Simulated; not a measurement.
**CHCl2Si2 (doublet): density, localisation and related maps**

Input

```
crystal:
  periodic: [false, false, false]
  atoms:
    - {symbol: C, position_ang: [0.376648, 1.718858, -0.918209]}
    - {symbol: Cl, position_ang: [2.487828, -0.288229, -1.492395]}
    - {symbol: Cl, position_ang: [3.521847, 2.893936, -0.621096]}
    - {symbol: Si, position_ang: [0.155442, -0.007244, -0.570630]}
    - {symbol: Si, position_ang: [2.008040, 1.901439, -1.681570]}
    - {symbol: H, position_ang: [-0.337431, 2.541855, -0.749589]}
basis:
  gaussian:
    orbitals: def2-TZVPD
hamiltonian:
  xc: {name: PBE0}
output: {forces: true, orbitals: {seedname: orbitals}}
magnetization:
  spin_polarized: true
  initial_magnetization: 1
```

Command:

```sh
dft run input.yaml --threads 2 --pin off --max-ram 4350MiB --events-out events.jsonl --progress --plain --runs-dir runs
```

Geometry: PBE-D3(BJ)/def2-SVP.

Theory: isolated molecule in a Gaussian basis; Kohn-Sham density functional theory, functional PBE0.

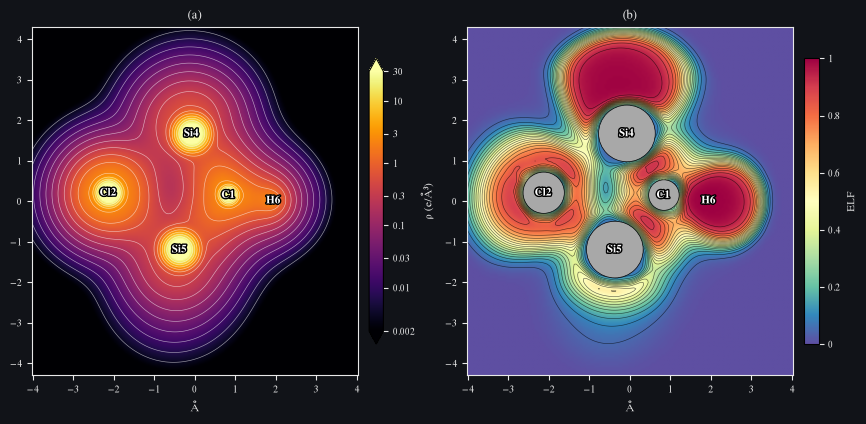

Figure 1. (a) electron density; (b) electron localisation function on the plane of atoms Si4, C1 and Si5. Grey discs cover the atomic cores in the ELF map.

**Read the bonding off the picture.**

The plane passes through C, Cl, Si and H nuclei.
C–Si (1.77 Å): ρ is about 1 e/Å³ halfway; the ELF peaks at about 0.90 between the atoms; a covalent bond.
C–H (1.10 Å): the density is about 1.9 e/Å³ at the midpoint; the ELF climbs to about 1 towards the hydrogen, as it does in any bond to H: a covalent bond by its length.
Si–Cl (2.25 Å): ρ at the midpoint is about 0.63 e/Å³, with its minimum of 0.47 e/Å³ about 0.8 Å from Si; the ELF peaks at about 0.85 between the atoms (a polar covalent bond).
The ELF also peaks beside Cl2 and Si4, away from the bonds: non-bonding electrons, paired or unpaired.

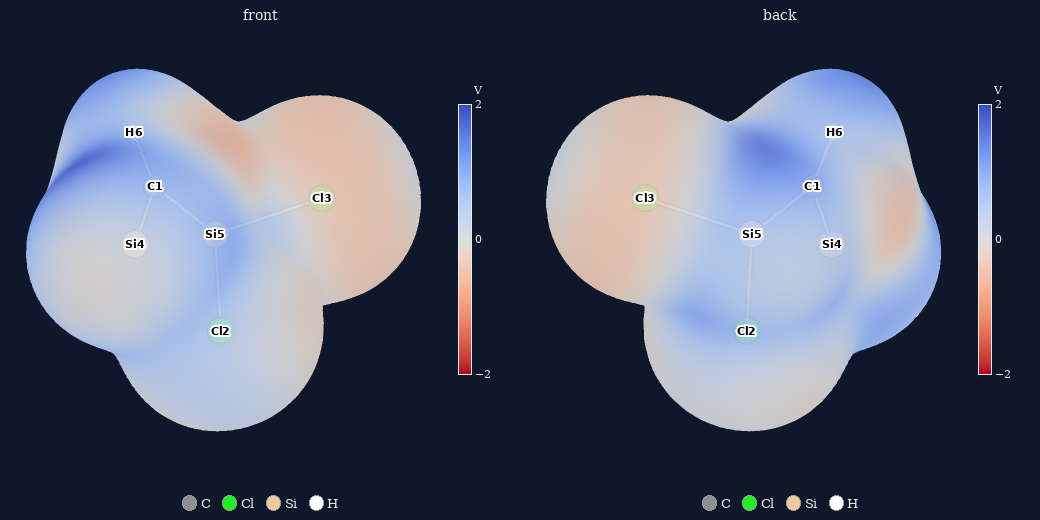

Figure 2. The electrostatic potential painted on the density surface at 0.002 e/bohr³, seen from the front and from behind; red is negative and blue positive.

**Which sites attract a positive test charge, and which a negative one?**

A positive charge is drawn to the negative regions and a negative charge to the positive ones. The most negative region (about −0.5 V) lies over the π face of C1, the most positive (about +1.6 V) over Si4. Cl3 shows a σ-hole: about +0.2 V at the tip opposite its bond, against about −0.3 V on its flanks.

**What dipole moment does the calculation give?**

Its dipole moment is 1.46 D.

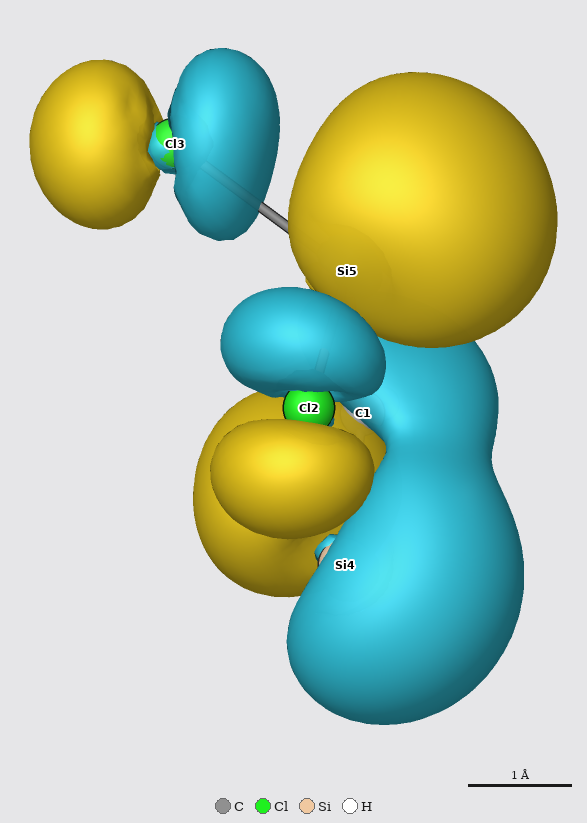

Figure 3. One frontier orbital at ±0.08 Å⁻³ᐟ² (yellow and cyan are the two phases), seen at an oblique angle.

**Which orbital is it: HOMO (α) or LUMO (α)?**

The HOMO (α), at −6.37 eV. By Hirshfeld shares it lies mainly on Si5 (about 40 %), Si4 (about 20 %), C1 (about 20 %), Cl3 (about 10 %) and Cl2 (about 10 %).

Timing: the run behind this (6 atoms in its input) took 20 s of wall time on 2 threads of Arm Neoverse V2. The host was shared with other jobs. The program was a development build.
